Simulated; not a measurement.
# Geometry relaxation, with input and output: CdP$_{2}$C (part 1 of 3)

The run: geometry relaxation of CdP$_{2}$C (Pmc2₁, 8 atoms in the cell). Method and program: DFT, r2SCAN+rVV10, plane waves, PAW, no spin polarisation.

The structure was built on a prototype by a generator; it need not be a known phase. The geometry comes from this level: PBEsol. Figures and captions count atoms from 1; the log counts them from 0 in places.

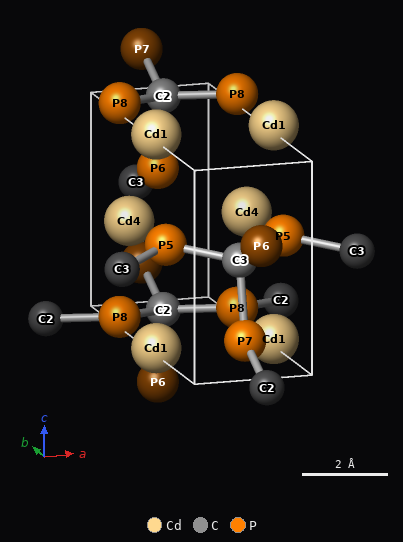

The starting structure (ball-and-stick view of the cell of the calculation, seen slightly off an axis; neighbours outside the cell are drawn fainter; atoms are numbered from 1 in the order of the input). An atom can appear more than once, as a periodic image.

Input
```yaml
crystal:
  lattice:
    - [2.9183030673, 0.0, 0.0]
    - [0.0, 8.0208187875, 0.0]
    - [0.0, 0.0, 5.2083876937]
  atoms:
    - { symbol: Cd, position: [0.0, 0.3693346033, 0.0339791565] }
    - { symbol: C, position: [0.5, 0.8681407069, 0.0108713998] }
    - { symbol: C, position: [0.5, 0.1318592931, 0.5108713998] }
    - { symbol: Cd, position: [0.0, 0.6306653967, 0.5339791565] }
    - { symbol: P, position: [0.0, 0.2773828507, 0.5512984321] }
    - { symbol: P, position: [0.5, 0.9214408759, 0.6538510117] }
    - { symbol: P, position: [0.5, 0.0785591241, 0.1538510117] }
    - { symbol: P, position: [0.0, 0.7226171493, 0.0512984321] }
kpoints:
  mp_grid: { grid: [8, 4, 4] }
hamiltonian:
  xc: r2scan
  dispersion: rvv10
scf:
  occupations: { method: fermi_dirac, width: 0.03 }
relax:
  f_tol: 0.01
  cell: {}
  max_steps: 120
output:
  write_density: true
  write_potential: true
  elf: true
  volumetric_format: npy
```

Launch command:
```bash
dft run input.yaml --threads 4 --pin off --max-ram 4608MiB --backend cpu --events-out ev --progress --plain --runs-dir out
```

What the program printed
```
Engine: dft, x86_64-unknown-linux-gnu
Pseudopotentials: kind: paw
Pseudopotential: Cd, paw, valence charge 20, recommended cutoff 500 eV (meta_gga), Cd.paw
Pseudopotential: C, paw, valence charge 4, recommended cutoff 500 eV (meta_gga), C.paw
Pseudopotential: P, paw, valence charge 5, recommended cutoff 500 eV (meta_gga), P.paw
Functional definition: r2SCAN+rVV10
  parameter k0 = 0.174
  parameter k1 = 0.065
  parameter a1 = 4.9479
  exchange = r2scan_x(k0 = k0, k1 = k1, a1 = a1)
  correlation = r2scan_c + rvv10(11.95, 0.0093)
Crystal: 8 atoms, lattice volume = 121.914 Å³
Basis set: ecut = 500 eV, 3101 PW (Γ), exchange–correlation on 96×288×180 points (64 copies of the dense FFT grid, shifted against one another)
Bands: 42, of which v1, the nominal top of the filled ones, is band 34 counted from 1 (33 counted from 0)
Symmetry: 4 space group operations
Space group: Pmc21 (ITA 26), of the structure as read, at distance tolerance 5.0e-5 Å
k-points: 45 of 128 (time reversal used)
Non-local potential: Cd, projectors of the file, l = 0: 3, l = 1: 2, l = 2: 2, l = 3: 1
Non-local potential: C, projectors of the file, l = 0: 2, l = 1: 2, l = 2: 1
Non-local potential: P, projectors of the file, l = 0: 2, l = 1: 2, l = 2: 2
PAW form: soft (Blöchl's): semilocal exchange-correlation on the pseudo side does not see the compensation charge
rVV10 density: all electrons in the spheres
PAW frozen core: Cd, regenerated for the run's functional (the file was generated under x = pbe(κ = 0.804, μ = 0.2195149727645171), c = pbe(β = 0.06672455060314922))
PAW frozen core: C, regenerated for the run's functional (the file was generated under x = pbe(κ = 0.804, μ = 0.2195149727645171), c = pbe(β = 0.06672455060314922))
PAW frozen core: P, regenerated for the run's functional (the file was generated under x = pbe(κ = 0.804, μ = 0.2195149727645171), c = pbe(β = 0.06672455060314922))
PAW one-centre angular grid: Cd, 590 points (default); XC on 160 Gauss nodes
PAW one-centre angular grid: C, 302 points (default); XC on 239 of its mesh's 2573 points in the sphere
PAW one-centre angular grid: P, 302 points (default); XC on 160 Gauss nodes
Initial density: superposition of atomic densities (neutral atoms: chi_scale 0, normalization atom), corrected by the library's trained network
Initial wavefunctions: pseudopotential atomic-orbital guess
Functional: x = r2scan, c = r2scan + rvv10(b = 11.95, C = 0.0093); τ floored in thin density (d = 2e-4 eV/Å³)
SCF iter   1: F=—  HF=-20066.710856 eV  |F-HF|=—  |Δ(HF+E_count)|=         —  Δρ=9.60e-3  dr2=3.74e-1  dr2_τ=2.34e-1  ethr=1.77e-3  ⟨swp⟩=8.0  Hψ=8911  notcnv=0  defer=6
preconditioner: auto → Kerker (q_TF=auto, 2.475 Å⁻¹)  [metal: Δε(μ)=0.033 eV  Ē_g=11.207 eV  σ=0.030 eV  W_gap=0.27  n_scr=28 (ndim 8)  ℏωp=24.3 eV  f_vac=0.000  D(μ)=2.61/eV (n_scr^D=10)]
SCF iter   2: F=—  HF=-20066.773297 eV  |F-HF|=—  |Δ(HF+E_count)|=   6.24e-2  Δρ=5.38e-3  dr2=1.31e-1  dr2_τ=1.31e-3  ethr=5.49e-4  ⟨swp⟩=2.2  Hψ=2510  notcnv=0  defer=85
SCF iter   3: F=—  HF=-20066.758148 eV  |F-HF|=—  |Δ(HF+E_count)|=   1.51e-2  Δρ=1.41e-3  dr2=1.52e-2  dr2_τ=7.99e-4  ethr=1.93e-4  ⟨swp⟩=2.9  Hψ=2478  notcnv=0  defer=85
SCF iter   4: F=—  HF=-20066.756702 eV  |F-HF|=—  |Δ(HF+E_count)|=   1.45e-3  Δρ=6.75e-4  dr2=1.47e-3  dr2_τ=2.88e-5  ethr=2.24e-5  ⟨swp⟩=2.1  Hψ=2428  notcnv=0  defer=84
SCF iter   5: F=—  HF=-20066.756612 eV  |F-HF|=—  |Δ(HF+E_count)|=   9.07e-5  Δρ=1.99e-4  dr2=1.20e-4  dr2_τ=6.40e-6  ethr=2.16e-6  ⟨swp⟩=2.1  Hψ=2354  notcnv=0  defer=84
SCF iter   6: F=—  HF=-20066.756619 eV  |F-HF|=—  |Δ(HF+E_count)|=   7.24e-6  Δρ=6.89e-5  dr2=1.27e-5  dr2_τ=6.12e-7  ethr=1.77e-7  ⟨swp⟩=2.1  Hψ=2880  notcnv=0  defer=84
SCF iter   7: F=—  HF=-20066.756605 eV  |F-HF|=—  |Δ(HF+E_count)|=   1.39e-5  Δρ=2.84e-5  dr2=9.72e-7  dr2_τ=4.54e-8  ethr=1.86e-8  ⟨swp⟩=2.4  Hψ=3023  notcnv=0  defer=84
SCF iter   8: F=—  HF=-20066.756605 eV  |F-HF|=—  |Δ(HF+E_count)|=   1.24e-8  Δρ=9.55e-6  dr2=1.23e-7  dr2_τ=5.57e-9  ethr=1.43e-9  ⟨swp⟩=2.0  Hψ=3240  notcnv=0  defer=84
SCF iter   9: F=-20066.756605 eV  HF=-20066.756605 eV  |F-HF|=4.85e-9  |Δ(HF+E_count)|=   2.27e-8  Δρ=1.90e-6  dr2=1.11e-8  dr2_τ=6.27e-10  ethr=1.47e-10  ⟨swp⟩=9.4  Hψ=11409  notcnv=0
SCF 1 converged in 9 iterations: F = -20066.756605 eV  dr2 = 1.11e-8
  greatest PAW one-centre occupation: 1.001 electrons in one spin orbital (limit 2), on the Cd atom at site 0 (counted from 0), in its partial waves of l = 1
relax step   1: F+E_penalty+E_count = -20066.75660488 eV  Δ(F+E_penalty+E_count) = +0.000e0 eV  max|allowed force component| = 2.550e-1 eV/Å  Δτ_max = 0.0000 Å  P = +1.500 GPa  Ω = 121.914 Å³  (9 SCF iters, dr2 threshold 1.00e-7 eV, accepted)
Crystal: 8 atoms, lattice volume = 122.668 Å³
Basis set: ecut = 500 eV, 3109 PW (Γ), exchange–correlation on 96×288×180 points (64 copies of the dense FFT grid, shifted against one another)
rVV10 density: all electrons in the spheres
Initial density: handed on by an earlier stage of this run
Initial wavefunctions: those handed on with the density
iter 1 solved again at ethr=7.40e-5 eV; its pass at ethr=3.10e-3 eV (dr2=5.03e-2 eV) is discarded
SCF iter   1: F=—  HF=-20066.362557 eV  |F-HF|=—  |Δ(HF+E_count)|=         —  Δρ=5.63e-3  dr2=5.09e-2  dr2_τ=1.01e0  ethr=7.40e-5  ⟨swp⟩=2.4  Hψ=9954  notcnv=0
preconditioner: auto → Kerker (q_TF=auto, 2.473 Å⁻¹)  [metal: Δε(μ)=0.013 eV  Ē_g=11.056 eV  σ=0.030 eV  W_gap=0.11  n_scr=24 (ndim 8)  ℏωp=24.2 eV  f_vac=0.000  D(μ)=2.63/eV (n_scr^D=14)]
SCF iter   2: F=—  HF=-20066.813374 eV  |F-HF|=—  |Δ(HF+E_count)|=   4.51e-1  Δρ=2.53e-3  dr2=5.45e-3  dr2_τ=6.01e-4  ethr=7.40e-5  ⟨swp⟩=3.1  Hψ=4084  notcnv=0
SCF iter   3: F=—  HF=-20066.814171 eV  |F-HF|=—  |Δ(HF+E_count)|=   7.97e-4  Δρ=1.18e-3  dr2=1.52e-3  dr2_τ=9.19e-5  ethr=8.01e-6  ⟨swp⟩=2.8  Hψ=3523  notcnv=0
SCF iter   4: F=—  HF=-20066.814393 eV  |F-HF|=—  |Δ(HF+E_count)|=   2.22e-4  Δρ=2.50e-4  dr2=1.26e-4  dr2_τ=2.45e-6  ethr=2.24e-6  ⟨swp⟩=2.9  Hψ=3487  notcnv=0
SCF iter   5: F=—  HF=-20066.814390 eV  |F-HF|=—  |Δ(HF+E_count)|=   2.75e-6  Δρ=1.06e-4  dr2=2.63e-5  dr2_τ=9.20e-7  ethr=1.85e-7  ⟨swp⟩=2.7  Hψ=3316  notcnv=0
SCF iter   6: F=—  HF=-20066.814392 eV  |F-HF|=—  |Δ(HF+E_count)|=   2.20e-6  Δρ=4.34e-5  dr2=7.31e-6  dr2_τ=4.16e-8  ethr=3.87e-8  ⟨swp⟩=2.3  Hψ=3217  notcnv=0
SCF iter   7: F=—  HF=-20066.814392 eV  |F-HF|=—  |Δ(HF+E_count)|=   2.91e-7  Δρ=2.73e-5  dr2=1.66e-6  dr2_τ=1.62e-8  ethr=1.07e-8  ⟨swp⟩=2.3  Hψ=2639  notcnv=0
SCF iter   8: F=-20066.814392 eV  HF=-20066.814392 eV  |F-HF|=2.36e-7  |Δ(HF+E_count)|=   1.85e-7  Δρ=1.00e-5  dr2=3.41e-7  dr2_τ=3.60e-9  ethr=1.18e-9  ⟨swp⟩=10.0  Hψ=12431  notcnv=0
SCF 2 converged in 8 iterations: F = -20066.814392 eV  dr2 = 3.41e-7
[... from here on the iterations of each SCF are left out, up to the last one ...]
relax step   2: F+E_penalty+E_count = -20066.81439172 eV  Δ(F+E_penalty+E_count) = -5.779e-2 eV  max|allowed force component| = 4.569e-1 eV/Å  Δτ_max = 0.0572 Å  P = +0.399 GPa  Ω = 122.668 Å³  energy of the carried Pulay correction = -2.404e-4 eV  (8 SCF iters, dr2 threshold 8.00e-7 eV, accepted)
Crystal: 8 atoms, lattice volume = 123.648 Å³
Basis set: ecut = 500 eV, 3141 PW (Γ), exchange–correlation on 96×288×180 points (64 copies of the dense FFT grid, shifted against one another)
rVV10 density: all electrons in the spheres
preconditioner: auto → Kerker (q_TF=auto, 2.470 Å⁻¹)  [metal: Δε(μ)=0.005 eV  Ē_g=11.028 eV  σ=0.030 eV  W_gap=0.04  n_scr=24 (ndim 8)  ℏωp=24.1 eV  f_vac=0.000  D(μ)=2.94/eV (n_scr^D=14)]
SCF 3 converged in 6 iterations: F = -20066.831133 eV  dr2 = 6.28e-7
relax step   3: F+E_penalty+E_count = -20066.83113302 eV  Δ(F+E_penalty+E_count) = -1.674e-2 eV  max|allowed force component| = 2.502e-1 eV/Å  Δτ_max = 0.0222 Å  P = -0.006 GPa  Ω = 123.648 Å³  energy of the carried Pulay correction = -5.506e-4 eV  (6 SCF iters, dr2 threshold 8.00e-7 eV, accepted)
Crystal: 8 atoms, lattice volume = 124.047 Å³
Basis set: ecut = 500 eV, 3155 PW (Γ), exchange–correlation on 96×288×180 points (64 copies of the dense FFT grid, shifted against one another)
rVV10 density: all electrons in the spheres
preconditioner: auto → Kerker (q_TF=auto, 2.468 Å⁻¹)  [metal: Δε(μ)=0.026 eV  Ē_g=11.020 eV  σ=0.030 eV  W_gap=0.21  n_scr=24 (ndim 8)  ℏωp=24.0 eV  f_vac=0.000  D(μ)=2.56/eV (n_scr^D=10)]
SCF 4 converged in 7 iterations: F = -20066.843750 eV  dr2 = 7.72e-7
relax step   4: F+E_penalty+E_count = -20066.84375005 eV  Δ(F+E_penalty+E_count) = -1.262e-2 eV  max|allowed force component| = 1.375e-1 eV/Å  Δτ_max = 0.0329 Å  P = -0.125 GPa  Ω = 124.047 Å³  energy of the carried Pulay correction = -6.762e-4 eV  (7 SCF iters, dr2 threshold 8.00e-7 eV, accepted)
Crystal: 8 atoms, lattice volume = 125.792 Å³
Basis set: ecut = 500 eV, 3171 PW (Γ), exchange–correlation on 96×288×180 points (64 copies of the dense FFT grid, shifted against one another)
rVV10 density: all electrons in the spheres
preconditioner: auto → Kerker (q_TF=auto, 2.462 Å⁻¹)  [metal: Δε(μ)=0.035 eV  Ē_g=11.010 eV  σ=0.030 eV  W_gap=0.28  n_scr=24 (ndim 8)  ℏωp=23.9 eV  f_vac=0.000  D(μ)=2.47/eV (n_scr^D=10)]
SCF 5 converged in 8 iterations: F = -20066.874859 eV  dr2 = 9.94e-8
relax step   5: F+E_penalty+E_count = -20066.87485931 eV  Δ(F+E_penalty+E_count) = -3.111e-2 eV  max|allowed force component| = 3.986e-1 eV/Å  Δτ_max = 0.1059 Å  P = +0.029 GPa  Ω = 125.792 Å³  energy of the carried Pulay correction = -1.220e-3 eV  (8 SCF iters, dr2 threshold 8.00e-7 eV, accepted)
Crystal: 8 atoms, lattice volume = 128.359 Å³
Basis set: ecut = 500 eV, 3269 PW (Γ), exchange–correlation on 96×288×180 points (64 copies of the dense FFT grid, shifted against one another)
rVV10 density: all electrons in the spheres
preconditioner: auto → Kerker (q_TF=auto, 2.454 Å⁻¹)  [metal: Δε(μ)=0.010 eV  Ē_g=11.002 eV  σ=0.030 eV  W_gap=0.08  n_scr=26 (ndim 8)  ℏωp=23.6 eV  f_vac=0.000  D(μ)=4.10/eV (n_scr^D=22)]
SCF 6 converged in 8 iterations: F = -20066.886784 eV  dr2 = 3.13e-7
relax step   6: F+E_penalty+E_count = -20066.88678357 eV  Δ(F+E_penalty+E_count) = -1.192e-2 eV  max|allowed force component| = 5.845e-1 eV/Å  Δτ_max = 0.1410 Å  P = +0.202 GPa  Ω = 128.359 Å³  energy of the carried Pulay correction = -2.008e-3 eV  (8 SCF iters, dr2 threshold 8.00e-7 eV, accepted)
Crystal: 8 atoms, lattice volume = 129.705 Å³
Basis set: ecut = 500 eV, 3297 PW (Γ), exchange–correlation on 96×288×180 points (64 copies of the dense FFT grid, shifted against one another)
rVV10 density: all electrons in the spheres
preconditioner: auto → Resta (q_TF=auto, 2.450 Å⁻¹)  ε∞=5.6  [insulator: Δε(μ)=0.085 eV  Ē_g=11.004 eV  σ=0.030 eV  W_gap=0.59  n_scr=26 (ndim 8)  ℏωp=23.5 eV  f_vac=0.000  D(μ)=2.91/eV (n_scr^D=14)  ε∞_Penn≈5.6]
preconditioner: auto → Kerker (q_TF=auto, 2.450 Å⁻¹)  [metal: Δε(μ)=0.022 eV  Ē_g=11.038 eV  σ=0.030 eV  W_gap=0.18  n_scr=26 (ndim 8)  ℏωp=23.5 eV  f_vac=0.000  D(μ)=3.12/eV (n_scr^D=16)]
SCF 7 converged in 7 iterations: F = -20066.829465 eV  dr2 = 5.27e-7
relax step   7: F+E_penalty+E_count = -20066.82946457 eV  Δ(F+E_penalty+E_count) = +5.732e-2 eV  max|allowed force component| = 9.753e-1 eV/Å  Δτ_max = 0.1964 Å  P = +1.495 GPa  Ω = 129.705 Å³  energy of the carried Pulay correction = -2.414e-3 eV  (7 SCF iters, dr2 threshold 8.00e-7 eV, rejected (line search))
Crystal: 8 atoms, lattice volume = 127.185 Å³
Basis set: ecut = 500 eV, 3239 PW (Γ), exchange–correlation on 96×288×180 points (64 copies of the dense FFT grid, shifted against one another)
rVV10 density: all electrons in the spheres
preconditioner: auto → Kerker (q_TF=auto, 2.458 Å⁻¹)  [metal: Δε(μ)=0.005 eV  Ē_g=11.024 eV  σ=0.030 eV  W_gap=0.04  n_scr=26 (ndim 8)  ℏωp=23.7 eV  f_vac=0.000  D(μ)=3.88/eV (n_scr^D=22)]
SCF 8 converged in 12 iterations: F = -20066.907286 eV  dr2 = 5.58e-11
relax step   8: F+E_penalty+E_count = -20066.90728624 eV  Δ(F+E_penalty+E_count) = -2.050e-2 eV  max|allowed force component| = 2.229e-1 eV/Å  Δτ_max = 0.0965 Å  P = +0.273 GPa  Ω = 127.185 Å³  energy of the carried Pulay correction = -1.649e-3 eV  (12 SCF iters, accepted)
Crystal: 8 atoms, lattice volume = 128.421 Å³
Basis set: ecut = 500 eV, 3245 PW (Γ), exchange–correlation on 96×288×180 points (64 copies of the dense FFT grid, shifted against one another)
rVV10 density: all electrons in the spheres
preconditioner: auto → Kerker (q_TF=auto, 2.454 Å⁻¹)  [metal: Δε(μ)=0.008 eV  Ē_g=10.984 eV  σ=0.030 eV  W_gap=0.07  n_scr=26 (ndim 8)  ℏωp=23.6 eV  f_vac=0.000  D(μ)=3.80/eV (n_scr^D=22)]
SCF 9 converged in 7 iterations: F = -20066.928744 eV  dr2 = 1.71e-7
relax step   9: F+E_penalty+E_count = -20066.92874368 eV  Δ(F+E_penalty+E_count) = -2.146e-2 eV  max|allowed force component| = 3.798e-2 eV/Å  Δτ_max = 0.0449 Å  P = -0.245 GPa  Ω = 128.421 Å³  energy of the carried Pulay correction = -2.026e-3 eV  (7 SCF iters, dr2 threshold 8.00e-7 eV, accepted)
Crystal: 8 atoms, lattice volume = 128.089 Å³
rVV10 density: all electrons in the spheres
preconditioner: auto → Kerker (q_TF=auto, 2.455 Å⁻¹)  [metal: Δε(μ)=0.037 eV  Ē_g=10.998 eV  σ=0.030 eV  W_gap=0.29  n_scr=26 (ndim 8)  ℏωp=23.7 eV  f_vac=0.000  D(μ)=3.85/eV (n_scr^D=22)]
SCF 10 converged in 6 iterations: F = -20066.929877 eV  dr2 = 1.16e-7
relax step  10: F+E_penalty+E_count = -20066.92987738 eV  Δ(F+E_penalty+E_count) = -1.134e-3 eV  max|allowed force component| = 1.891e-2 eV/Å  Δτ_max = 0.0073 Å  P = +0.011 GPa  Ω = 128.089 Å³  energy of the carried Pulay correction = -1.926e-3 eV  (6 SCF iters, dr2 threshold 2.51e-7 eV, accepted)
Basis set: ecut = 500 eV, 3249 PW (Γ), exchange–correlation on 96×288×180 points (64 copies of the dense FFT grid, shifted against one another)
rVV10 density: all electrons in the spheres
preconditioner: auto → Kerker (q_TF=auto, 2.454 Å⁻¹)  [metal: Δε(μ)=0.015 eV  Ē_g=10.983 eV  σ=0.030 eV  W_gap=0.12  n_scr=26 (ndim 8)  ℏωp=23.6 eV  f_vac=0.000  D(μ)=3.73/eV (n_scr^D=18)]
SCF 11 converged in 9 iterations: F = -20066.929825 eV  dr2 = 1.72e-8
relax step  11: F+E_penalty+E_count = -20066.92982535 eV  Δ(F+E_penalty+E_count) = +5.204e-5 eV  max|allowed force component| = 1.422e-2 eV/Å  Δτ_max = 0.0107 Å  P = -0.068 GPa  Ω = 128.359 Å³  energy of the carried Pulay correction = -2.008e-3 eV  (9 SCF iters, dr2 threshold 2.23e-8 eV, accepted)
Crystal: 8 atoms, lattice volume = 128.165 Å³
rVV10 density: all electrons in the spheres
preconditioner: auto → Kerker (q_TF=auto, 2.455 Å⁻¹)  [metal: Δε(μ)=0.031 eV  Ē_g=10.995 eV  σ=0.030 eV  W_gap=0.24  n_scr=26 (ndim 8)  ℏωp=23.7 eV  f_vac=0.000  D(μ)=3.73/eV (n_scr^D=18)]
SCF 12 converged in 8 iterations: F = -20066.930028 eV  dr2 = 1.66e-8
```

The r2SCAN+rVV10 relaxation behind this (8 atoms in its input) took 4.3 min on 4 threads of Intel Xeon Platinum 8259CL (Skylake/Cascade Lake), with a peak memory of 0.99 GiB. The host was shared, so the time is rough. The program was a development build.
